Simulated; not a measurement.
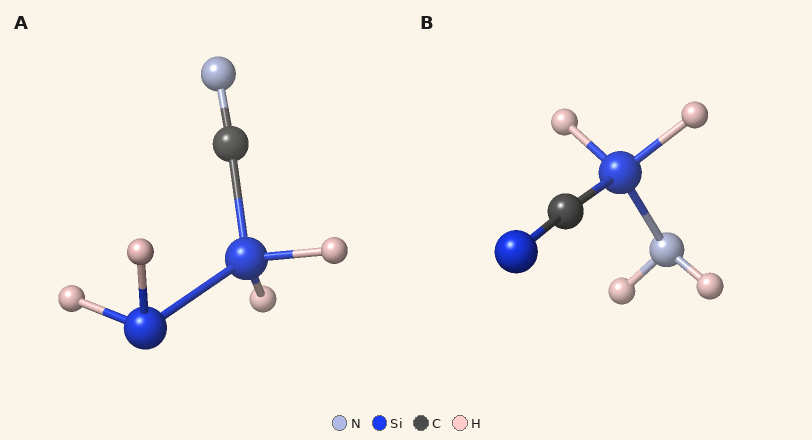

2 stationary structures of one formula. Charge −1, singlet. Geometries: PBE0-D4/def2-TZVPD. Electronic energies: RHF-CCSD(T) (frozen core)/def2-TZVPPD, without zero-point energy. No frequency run is at hand to confirm each as a minimum. Each is one conformer, not always the lowest.

Which structure is the most stable?

A is lowest (Cs); B lies 11.4 kcal/mol above it (Cs).

Give E(B) − E(A) in kcal/mol at these levels too: PBE0-D4/def2-TZVPPD; ωB97M-V/def2-TZVPPD; PBE-D4/def2-TZVPPD; RHF-CCSD(T) (frozen core)/def2-TZVPPD; r2SCAN-D4/def2-TZVPPD; PBE0-D4/def2-TZVPD; B3LYP-D4/def2-TZVPPD.

```csv
level,E(B) − E(A) (kcal/mol)
PBE0-D4/def2-TZVPPD,+13.0
ωB97M-V/def2-TZVPPD,+12.8
PBE-D4/def2-TZVPPD,+13.3
RHF-CCSD(T) (frozen core)/def2-TZVPPD,+11.4
r2SCAN-D4/def2-TZVPPD,+11.6
PBE0-D4/def2-TZVPD,+13.9
B3LYP-D4/def2-TZVPPD,+13.3
```

Time and hardware: 14 timed runs behind this (inputs of 8 atoms) took 3 s to 8.6 min of wall time each (median 6.5 s), on 2 threads of Arm Neoverse V2. The hosts were shared, so the times are rough. The program was a development build.
